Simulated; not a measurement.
Geometry relaxation of SiH4O4

SiH4O4, computed with B3LYP/def2-SVP, RKS.

The geometry comes from this level: PBE0-D4/def2-TZVP. Figures and captions count atoms from 1; the log counts them from 0 in places.

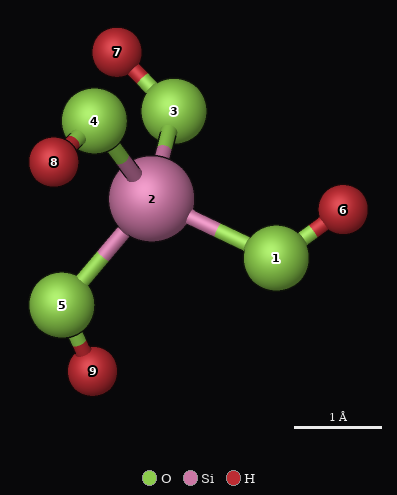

The starting structure (ball-and-stick view, seen at a tilt; atoms are numbered from 1 in the order of the input). Bond lengths as drawn: H–O 0.96 Å and O–Si 1.63 Å.

### Input file
```yaml
crystal:
  periodic: [false, false, false]
  atoms:
    - {symbol: O, position_ang: [-0.969050, 0.776350, -1.057560]}
    - {symbol: Si, position_ang: [0.000010, 0.000030, -0.000040]}
    - {symbol: O, position_ang: [1.527610, 0.433680, -0.372150]}
    - {symbol: O, position_ang: [-0.043140, -1.629280, -0.059900]}
    - {symbol: O, position_ang: [-0.515400, 0.419370, 1.489460]}
    - {symbol: H, position_ang: [-0.639460, 0.869750, -1.952330]}
    - {symbol: H, position_ang: [2.226280, -0.135170, -0.046190]}
    - {symbol: H, position_ang: [-0.768040, -2.056130, 0.398680]}
    - {symbol: H, position_ang: [-0.818790, 1.321420, 1.600040]}
basis:
  gaussian: {orbitals: def2-SVP}
hamiltonian: {xc: {name: B3LYP}}
relax: {}
```

Launched with:
```bash
dft run input.yaml --threads 1 --pin off --max-ram 3480MiB --events-out events.jsonl --progress --plain --runs-dir runs
```

### The program's output
```
The last accepted step is kept in runs//last_step.txt (removed where the run ends without a failure and the disk answers)
Functional definition: B3LYP
  name "B3LYP"
  parameter a0 = 0.2
  parameter ax = 0.72
  parameter ac = 0.81
  exchange = (1 - a0 - ax)*slater_x + ax*b88_x + a0*exact_x
  correlation = (1 - ac)*vwn_rpa_c + ac*lyp_c
943 factors; integrals over basis functions are off by at most 3.7e-4 eV
mean field evaluation 1: about -16113.5179 eV, gradient 9.2e1 eV
mean field evaluation 2: about -16099.2226 eV, gradient 1.3e2 eV
mean field evaluation 4: about -16127.5064 eV, gradient 1.2e0 eV
mean field evaluation 8: about -16127.5057 eV, gradient 5.9e-3 eV
mean field -16127.50566565 eV, -592.6749015968 hartree, gradient 6.1e-5 eV, S^2 0.000000; 0 other end points of the search recorded, 0 dependent functions left out
the calculation of the forces begins
reference -16127.50586210 eV, -592.6749088162 hartree; 25, 25 occupied and 69, 69 virtual orbitals, 943 factors
relax step   1: F+E_penalty+E_count = -16127.50566565 eV  Δ(F+E_penalty+E_count) = +0.000e0 eV  max|allowed force component| = 6.712e-1 eV/Å  Δτ_max = 0.0000 Å  (21 SCF iters, accepted)
these checks for a lower state are left out or cut short: starts, cluster_reference, orbital_swaps, neighbouring_geometries, increment
943 factors; integrals over basis functions are off by at most 3.8e-4 eV
mean field evaluation 16: about -16127.5330 eV, gradient 1.7e-5 eV
mean field -16127.53298046 eV, -592.6759053972 hartree, gradient 1.7e-5 eV, S^2 0.000000; 0 other end points of the search recorded, 0 dependent functions left out
the calculation of the forces begins
reference -16127.53317736 eV, -592.6759126335 hartree; 25, 25 occupied and 69, 69 virtual orbitals, 943 factors
relax step   2: F+E_penalty+E_count = -16127.53298046 eV  Δ(F+E_penalty+E_count) = -2.731e-2 eV  max|allowed force component| = 3.776e-1 eV/Å  Δτ_max = 0.0135 Å  (23 SCF iters, accepted)
these checks for a lower state are left out or cut short: starts, cluster_reference, orbital_swaps, neighbouring_geometries, increment
943 factors; integrals over basis functions are off by at most 3.8e-4 eV
mean field -16127.54212912 eV, -592.6762416044 hartree, gradient 1.7e-5 eV, S^2 0.000000; 0 other end points of the search recorded, 0 dependent functions left out
the calculation of the forces begins
reference -16127.54232620 eV, -592.6762488469 hartree; 25, 25 occupied and 69, 69 virtual orbitals, 943 factors
relax step   3: F+E_penalty+E_count = -16127.54212912 eV  Δ(F+E_penalty+E_count) = -9.149e-3 eV  max|allowed force component| = 4.631e-2 eV/Å  Δτ_max = 0.0105 Å  (23 SCF iters, accepted)
these checks for a lower state are left out or cut short: starts, cluster_reference, orbital_swaps, neighbouring_geometries, increment
943 factors; integrals over basis functions are off by at most 3.9e-4 eV
mean field -16127.54249376 eV, -592.6762550049 hartree, gradient 2.6e-5 eV, S^2 0.000000; 0 other end points of the search recorded, 0 dependent functions left out
the calculation of the forces begins
reference -16127.54269083 eV, -592.6762622469 hartree; 25, 25 occupied and 69, 69 virtual orbitals, 943 factors
relax step   4: F+E_penalty+E_count = -16127.54249376 eV  Δ(F+E_penalty+E_count) = -3.646e-4 eV  max|allowed force component| = 2.629e-2 eV/Å  Δτ_max = 0.0033 Å  (21 SCF iters, accepted)
these checks for a lower state are left out or cut short: starts, cluster_reference, orbital_swaps, neighbouring_geometries, increment
943 factors; integrals over basis functions are off by at most 3.9e-4 eV
mean field evaluation 32: about -16127.5432 eV, gradient 1.7e-5 eV
mean field -16127.54324852 eV, -592.6762827415 hartree, gradient 1.7e-5 eV, S^2 0.000000; 0 other end points of the search recorded, 0 dependent functions left out
the calculation of the forces begins
reference -16127.54344551 eV, -592.6762899808 hartree; 25, 25 occupied and 69, 69 virtual orbitals, 943 factors
relax step   5: F+E_penalty+E_count = -16127.54324852 eV  Δ(F+E_penalty+E_count) = -7.548e-4 eV  max|allowed force component| = 1.787e-2 eV/Å  Δτ_max = 0.0152 Å  (23 SCF iters, accepted)
these checks for a lower state are left out or cut short: starts, cluster_reference, orbital_swaps, neighbouring_geometries, increment
943 factors; integrals over basis functions are off by at most 3.9e-4 eV
mean field -16127.54335064 eV, -592.6762864947 hartree, gradient 1.6e-5 eV, S^2 0.000000; 0 other end points of the search recorded, 0 dependent functions left out
the calculation of the forces begins
reference -16127.54354763 eV, -592.6762937338 hartree; 25, 25 occupied and 69, 69 virtual orbitals, 943 factors
relax step   6: F+E_penalty+E_count = -16127.54335064 eV  Δ(F+E_penalty+E_count) = -1.021e-4 eV  max|allowed force component| = 1.135e-2 eV/Å  Δτ_max = 0.0059 Å  (23 SCF iters, accepted)
these checks for a lower state are left out or cut short: starts, cluster_reference, orbital_swaps, neighbouring_geometries, increment
943 factors; integrals over basis functions are off by at most 3.9e-4 eV
mean field -16127.54333147 eV, -592.6762857899 hartree, gradient 1.8e-5 eV, S^2 0.000000; 0 other end points of the search recorded, 0 dependent functions left out
the calculation of the forces begins
reference -16127.54352848 eV, -592.6762930300 hartree; 25, 25 occupied and 69, 69 virtual orbitals, 943 factors
relax step   7: F+E_penalty+E_count = -16127.54333147 eV  Δ(F+E_penalty+E_count) = +1.918e-5 eV  max|allowed force component| = 1.554e-2 eV/Å  Δτ_max = 0.0122 Å  (22 SCF iters, rejected (line search))
these checks for a lower state are left out or cut short: starts, cluster_reference, orbital_swaps, neighbouring_geometries, increment
943 factors; integrals over basis functions are off by at most 3.9e-4 eV
mean field -16127.54343583 eV, -592.6762896250 hartree, gradient 1.7e-5 eV, S^2 0.000000; 0 other end points of the search recorded, 0 dependent functions left out
the calculation of the forces begins
reference -16127.54363287 eV, -592.6762968662 hartree; 25, 25 occupied and 69, 69 virtual orbitals, 943 factors
relax step   8: F+E_penalty+E_count = -16127.54343583 eV  Δ(F+E_penalty+E_count) = -8.518e-5 eV  max|allowed force component| = 3.686e-3 eV/Å  Δτ_max = 0.0060 Å  (23 SCF iters, accepted)
these checks for a lower state are left out or cut short: starts, cluster_reference, orbital_swaps, neighbouring_geometries, increment
943 factors; integrals over basis functions are off by at most 3.9e-4 eV
mean field -16127.54348683 eV, -592.6762914993 hartree, gradient 1.9e-5 eV, S^2 0.000000; 0 other end points of the search recorded, 0 dependent functions left out
the calculation of the forces begins
reference -16127.54368396 eV, -592.6762987438 hartree; 25, 25 occupied and 69, 69 virtual orbitals, 943 factors
relax step   9: F+E_penalty+E_count = -16127.54348683 eV  Δ(F+E_penalty+E_count) = -5.100e-5 eV  max|allowed force component| = 6.536e-3 eV/Å  Δτ_max = 0.0135 Å  (22 SCF iters, accepted)
943 factors; integrals over basis functions are off by at most 3.9e-4 eV
mean field evaluation 64: about -16127.5435 eV, gradient 4.9e-5 eV
```

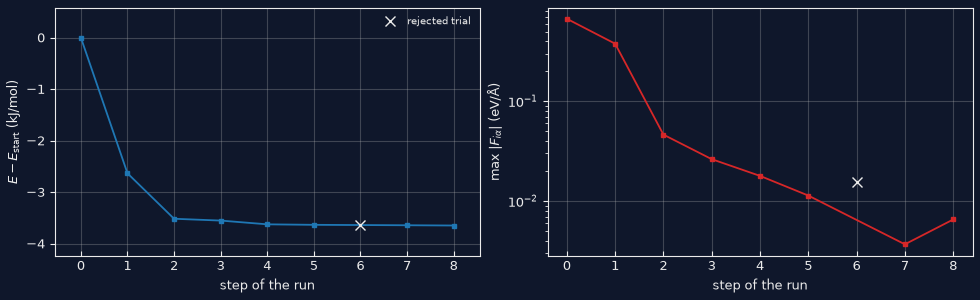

Progress of the relaxation, step by step (the first geometry is step 0 here and step 1 in the log).

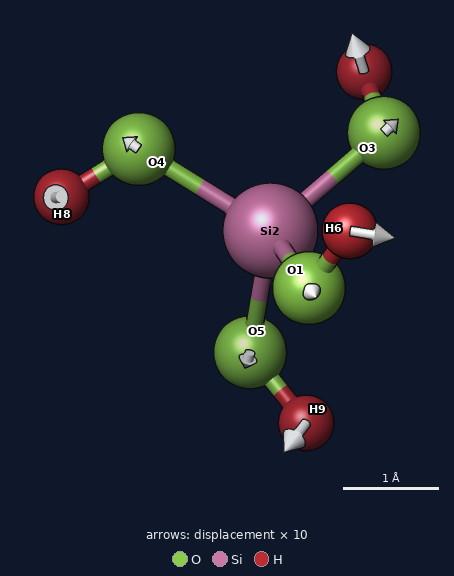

The starting structure with the displacements as white arrows, magnified 10 times (ball-and-stick view, seen at a tilt). The two geometries are laid on each other by the best rigid fit. Over 8 geometry steps the energy falls by 3.65 kJ/mol. The largest force component goes from 0.67 to 0.0065 eV/Å. The line search rejected the trial step at point 6 (counted from 0) and went back. The largest moves after the best rigid fit, 0.050 Å, are those of H6, H7, H8 and H9. Largest moves by element: H 0.050 Å, O 0.022 Å. Si stays in place. Distances before and after: O1–Si2 1.631 → 1.653 Å, O1–H6 0.958 → 0.964 Å. (Atoms are counted from 1 in the order of the input.)

```
mean field -16127.54348683 eV, -592.6762914993 hartree, gradient 1.9e-5 eV, S^2 0.000000; 1 other end points of the search recorded, 0 dependent functions left out
the calculation of the forces begins
reference -16127.54368396 eV, -592.6762987438 hartree; 25, 25 occupied and 69, 69 virtual orbitals, 943 factors
Total energy: -16127.54368396 eV, -592.6762987438 hartree
Atom 0 at    -0.981751     0.789162    -1.070163 Å, force     0.002152    -0.002265     0.005760 eV/Å
Atom 1 at     0.000004    -0.000003     0.000006 Å, force    -0.000032    -0.000044     0.000037 eV/Å
Atom 2 at     1.547488     0.438981    -0.380090 Å, force    -0.006536     0.000049    -0.000100 eV/Å
Atom 3 at    -0.041060    -1.651285    -0.058879 Å, force     0.002206     0.005950    -0.000751 eV/Å
Atom 4 at    -0.524665     0.423133     1.509164 Å, force     0.002013    -0.003769    -0.004756 eV/Å
Atom 5 at    -0.618161     0.915247    -1.954528 Å, force     0.000800     0.000260    -0.002684 eV/Å
Atom 6 at     2.237254    -0.166533    -0.083816 Å, force     0.002072    -0.001482     0.000939 eV/Å
Atom 7 at    -0.750497    -2.068816     0.443690 Å, force    -0.001886    -0.001198     0.001102 eV/Å
Atom 8 at    -0.868591     1.320136     1.594625 Å, force    -0.000789     0.002498     0.000453 eV/Å
Dipole moment:     0.000001     0.000011    -0.000023 e Å
```

### Trajectory as extended XYZ (Å, eV, eV/Å), 9 frames, from step=1 to step=9
```
9
Properties=species:S:1:pos:R:3:forces:R:3 step=1 energy=-16127.50567
O    -0.9690    0.7763   -1.0576   -0.5584   0.3292  -0.2355
Si    0.0000    0.0000    0.0000   -0.0002   0.0001   0.0000
O     1.5276    0.4337   -0.3721    0.5135   0.3780  -0.2634
O    -0.0431   -1.6293   -0.0599    0.1888  -0.6408  -0.1721
O    -0.5154    0.4194    1.4895   -0.1437  -0.0669   0.6712
H    -0.6395    0.8698   -1.9523    0.0927   0.0458  -0.2927
H     2.2263   -0.1352   -0.0462    0.2389  -0.1755   0.0911
H    -0.7680   -2.0561    0.3987   -0.2235  -0.1560   0.1480
H    -0.8188    1.3214    1.6000   -0.1082   0.2860   0.0534
9
Properties=species:S:1:pos:R:3:forces:R:3 step=2 energy=-16127.53298
O    -0.9742    0.7811   -1.0647   -0.2783   0.1840  -0.1929
Si    0.0000    0.0000    0.0000   -0.0001   0.0001   0.0000
O     1.5373    0.4355   -0.3741    0.3287   0.1634  -0.1178
O    -0.0441   -1.6392   -0.0596    0.0487  -0.3776  -0.0603
O    -0.5189    0.4228    1.4982   -0.0990   0.0300   0.3712
H    -0.6428    0.8770   -1.9632    0.0363   0.0082  -0.0658
H     2.2395   -0.1367   -0.0485    0.0477  -0.0534   0.0242
H    -0.7711   -2.0687    0.4026   -0.0564  -0.0251   0.0435
H    -0.8256    1.3283    1.6094   -0.0276   0.0703  -0.0020
9
Properties=species:S:1:pos:R:3:forces:R:3 step=3 energy=-16127.54213
O    -0.9796    0.7863   -1.0720   -0.0463   0.0188  -0.0004
Si    0.0000    0.0000    0.0000    0.0000   0.0000   0.0000
O     1.5474    0.4373   -0.3764    0.0229   0.0385  -0.0222
O    -0.0449   -1.6497   -0.0591    0.0253  -0.0366  -0.0228
O    -0.5228    0.4262    1.5073   -0.0018  -0.0207   0.0454
H    -0.6438    0.8847   -1.9703    0.0286  -0.0083   0.0033
H     2.2488   -0.1395   -0.0527   -0.0155  -0.0237   0.0094
H    -0.7717   -2.0778    0.4078   -0.0114   0.0228   0.0156
H    -0.8333    1.3325    1.6153   -0.0016   0.0093  -0.0284
9
Properties=species:S:1:pos:R:3:forces:R:3 step=4 energy=-16127.54249
O    -0.9805    0.7869   -1.0719   -0.0263   0.0075   0.0056
Si    0.0000    0.0000    0.0000    0.0000   0.0000   0.0000
O     1.5478    0.4380   -0.3771    0.0068   0.0241  -0.0122
O    -0.0442   -1.6505   -0.0594    0.0169  -0.0155  -0.0158
O    -0.5230    0.4256    1.5082    0.0025  -0.0162   0.0225
H    -0.6415    0.8866   -1.9690    0.0224  -0.0071   0.0088
H     2.2476   -0.1417   -0.0547   -0.0178  -0.0168   0.0054
H    -0.7703   -2.0767    0.4106   -0.0046   0.0221   0.0108
H    -0.8357    1.3317    1.6133    0.0001   0.0018  -0.0250
9
Properties=species:S:1:pos:R:3:forces:R:3 step=5 energy=-16127.54325
O    -0.9832    0.7885   -1.0700    0.0158  -0.0116   0.0025
Si    0.0000    0.0000    0.0000    0.0000   0.0000   0.0000
O     1.5476    0.4405   -0.3797   -0.0118  -0.0112   0.0112
O    -0.0409   -1.6516   -0.0605   -0.0097   0.0167   0.0041
O    -0.5235    0.4226    1.5102    0.0057   0.0061  -0.0179
H    -0.6309    0.8947   -1.9619   -0.0010   0.0012   0.0137
H     2.2406   -0.1517   -0.0637   -0.0110   0.0043  -0.0069
H    -0.7637   -2.0702    0.4224    0.0112   0.0074  -0.0022
H    -0.8460    1.3271    1.6032    0.0008  -0.0129  -0.0045
9
Properties=species:S:1:pos:R:3:forces:R:3 step=6 energy=-16127.54335
O    -0.9830    0.7889   -1.0694    0.0097  -0.0088   0.0012
Si    0.0000    0.0000    0.0000    0.0000   0.0000   0.0000
O     1.5472    0.4405   -0.3803   -0.0076  -0.0066   0.0086
O    -0.0403   -1.6514   -0.0603   -0.0072   0.0110   0.0016
O    -0.5238    0.4220    1.5099    0.0050   0.0045  -0.0114
H    -0.6273    0.8987   -1.9593   -0.0019   0.0038   0.0037
H     2.2386   -0.1553   -0.0680   -0.0012   0.0018  -0.0052
H    -0.7606   -2.0686    0.4272    0.0056  -0.0007   0.0003
H    -0.8506    1.3251    1.6002   -0.0025  -0.0049   0.0012
9
Properties=species:S:1:pos:R:3:forces:R:3 step=7 energy=-16127.54333 accepted=F
O    -0.9836    0.7848   -1.0712    0.0051   0.0154   0.0046
Si    0.0000    0.0000    0.0000    0.0000   0.0000   0.0000
O     1.5475    0.4415   -0.3760   -0.0002  -0.0072  -0.0152
O    -0.0437   -1.6508   -0.0627    0.0106  -0.0021   0.0127
O    -0.5202    0.4245    1.5101   -0.0155  -0.0060  -0.0021
H    -0.6216    0.9091   -1.9565   -0.0006   0.0000   0.0000
H     2.2379   -0.1624   -0.0778    0.0002   0.0005  -0.0002
H    -0.7545   -2.0689    0.4375    0.0003  -0.0004  -0.0003
H    -0.8619    1.3222    1.5968    0.0001  -0.0002   0.0005
9
Properties=species:S:1:pos:R:3:forces:R:3 step=8 energy=-16127.54344
O    -0.9825    0.7883   -1.0698    0.0015   0.0004  -0.0037
Si    0.0000    0.0000    0.0000    0.0000   0.0000   0.0000
O     1.5471    0.4400   -0.3796    0.0028  -0.0024   0.0014
O    -0.0410   -1.6510   -0.0601   -0.0029  -0.0016   0.0019
O    -0.5236    0.4227    1.5094   -0.0013   0.0037   0.0003
H    -0.6247    0.9040   -1.9581   -0.0006   0.0016   0.0034
H     2.2385   -0.1586   -0.0729   -0.0022   0.0011  -0.0030
H    -0.7575   -2.0690    0.4322    0.0036   0.0009   0.0001
H    -0.8563    1.3237    1.5988   -0.0009  -0.0036  -0.0005
9
Properties=species:S:1:pos:R:3:forces:R:3 step=9 energy=-16127.54349
O    -0.9818    0.7892   -1.0702    0.0022  -0.0023   0.0058
Si    0.0000    0.0000    0.0000    0.0000   0.0000   0.0000
O     1.5475    0.4390   -0.3801   -0.0065   0.0000  -0.0001
O    -0.0411   -1.6513   -0.0589    0.0022   0.0060  -0.0008
O    -0.5247    0.4231    1.5092    0.0020  -0.0038  -0.0048
H    -0.6182    0.9152   -1.9545    0.0008   0.0003  -0.0027
H     2.2373   -0.1665   -0.0838    0.0021  -0.0015   0.0009
H    -0.7505   -2.0688    0.4437   -0.0019  -0.0012   0.0011
H    -0.8686    1.3201    1.5946   -0.0008   0.0025   0.0005
```

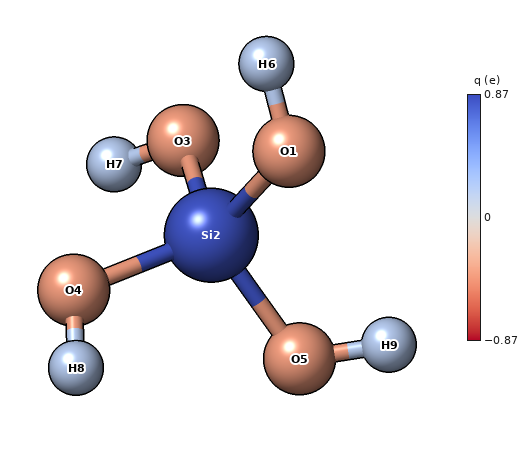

Mulliken charges, as the colour of each atom (ball-and-stick view, seen at a tilt; atoms are numbered from 1 in the order of the input). By element: O −0.40, Si +0.83 and H +0.19 e.

### Results in brief

| quantity | value |
| --- | --- |
| outcome | converged |
| total energy | −592.676299 hartree |
| basis functions | 94 |
| largest force | 0.007 eV/Å |
| SCF solution under orbital rotations | stable |
| dipole moment | 0.00 D |
| hardware | 1 thread of Intel Xeon (Granite Rapids), 192 GiB of memory available, shared host |
| wall time | 22 s |
| peak memory | 0.2 GiB |
